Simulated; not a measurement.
# Stack of 1T-CdCl2 under 1T-PtTe2, shifted by two thirds of the diagonal in a perpendicular field

What dipole does a perpendicular field induce in the stack of 1T-CdCl2 under 1T-PtTe2, shifted by two thirds of the diagonal, and does the gap follow? A positive field points along +c.

Method: plane-wave DFT, PBE-D3(BJ), built-in PAW.

## 1. The starting structure

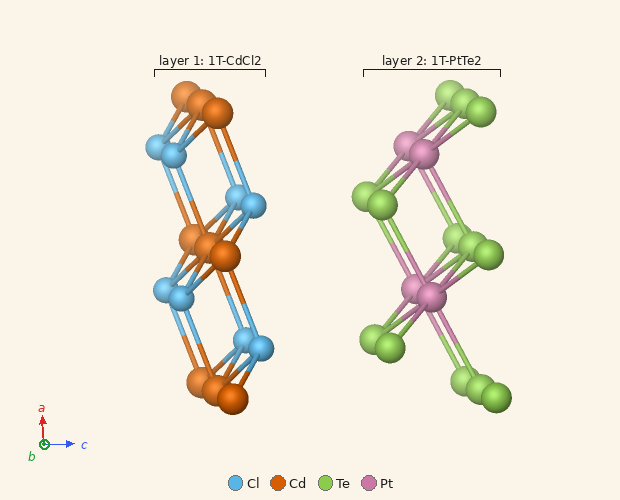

The cell as given, from the side, with the c axis across the page (chlorine blue, cadmium orange, tellurium green, platinum pink). 2×2×1 cells are drawn. Bonds to atoms that aren't drawn are left out. Some periodic images of atoms are drawn too.

The cell holds 6 atoms: 2 Cl, 1 Cd, 2 Te and 1 Pt. Its edges and angles: a = 3.965 Å, b = 3.965 Å, c = 45.837 Å, α = 90.0°, β = 90.0°, γ = 120.0°. Regions: layer 1: 1T-CdCl2, 3 atoms (2 Cl and 1 Cd); layer 2: 1T-PtTe2, 3 atoms (2 Te and 1 Pt). Vacuum lies along c.

## 2. Relaxation

The starting cell is a guess, so the in-plane lattice and the atoms are relaxed first, with the slab cut off from its images along the normal.

Input file input.yaml:

```yaml
crystal:
  lattice:
    - [3.965, 0.0, 0.0]
    - [-1.9825, 3.433790726, 0.0]
    - [0.0, 0.0, 45.8371811586]
  atoms:
    - { symbol: Cl, position: [0.6666666667, 0.3333333333, 0.4188739254] }
    - { symbol: Cd, position: [0.0, 0.0, 0.4383870623] }
    - { symbol: Cl, position: [0.3333333333, 0.6666666667, 0.4579001992] }
    - { symbol: Te, position: [0.3333333333, 0.6666666667, 0.5277125201] }
    - { symbol: Pt, position: [0.6666666667, 0.3333333333, 0.5544192973] }
    - { symbol: Te, position: [0.0, 0.0, 0.5811260746] }
  periodic: [true, true, false]
kpoints:
  mp_grid: { grid: [12, 12, 1] }
hamiltonian:
  xc: pbe
  dispersion: d3bj
scf:
  occupations: { method: fermi_dirac, width: 0.05 }
  convergence: { dr2_threshold: 1.0e-09 }
relax:
  f_tol: 0.004
  max_steps: 90
  cell: {}
output:
  write_potential: true
  write_density: true
  volumetric_format: npy
```

Command:

```sh
$ dft run input.yaml --threads 2 --pin off --max-ram 4096MiB --backend cpu --events-out ev --progress --plain --runs-dir out
```

The runs that follow: atoms held, field 0, start network; single point, field 0.1 V/Å; single point, field -0.1 V/Å; response, atoms held. Settings of the main run: cutoff 420 eV, 12×12×1 k-mesh, smearing width 0.02585 eV, 2 layers, PAW set soft 2.

What does the calculation give for the equivalent conductor thickness, atoms held?

The induced dipole equals that of a perfect conductor 9.93 Å thick, while the outer atoms lie 9.47 Å apart; an out-of-plane ε follows only once a thickness t is chosen, by 1 − 1/ε = 9.93 Å / t. The two faces differ: the vacuum level above lies 0.04 eV lower than the one below. The gap goes from 0.51 eV to 0.54 eV at -0.1 V/Å.

- gap without field: 0.506 eV
- ionisation energy, upper face: 4.58 eV
- electron affinity, upper face: 4.07 eV
- step between the vacuum levels: -0.0407 eV
- equivalent conductor thickness, atoms held: 9.93 Å

With the field reversed the gap is 0.36 eV at 0.1 V/Å. Semilocal functionals give gaps that are too small, and excitons are not included. Spin-orbit coupling is left out, which matters for the bands of elements this heavy.

Measured cost of this study's runs, whether or not they are used above (PBE-D3(BJ), CdTe2PtCl2, 6 atoms, k-mesh 12×12×1, cutoff 420 eV), all on 2 threads of Arm Neoverse V2, shared host:

| run | runs | wall time |
| --- | --- | --- |
| cell relaxation | 1 | 5.2 min |
| SCF, bands and DOS | 1 | 40 s |
| SCF and bands | 2 | 39 to 41 s each |

[Logs are printed without paths, hosts, clocks, repeated set-up lines and the standing remarks that a program may print on its own settings, such as how far it seeks lower states.]

[Hosts, paths, dates, database ids (printed as entryN), source tags and the programs' standing remarks are cut or masked in the printed files.]

[Maps of the electrostatic potential energy from the program leave out the sawtooth potential of an applied field or a dipole correction, so their vacuum need not be flat; planar profiles and work functions include it.]
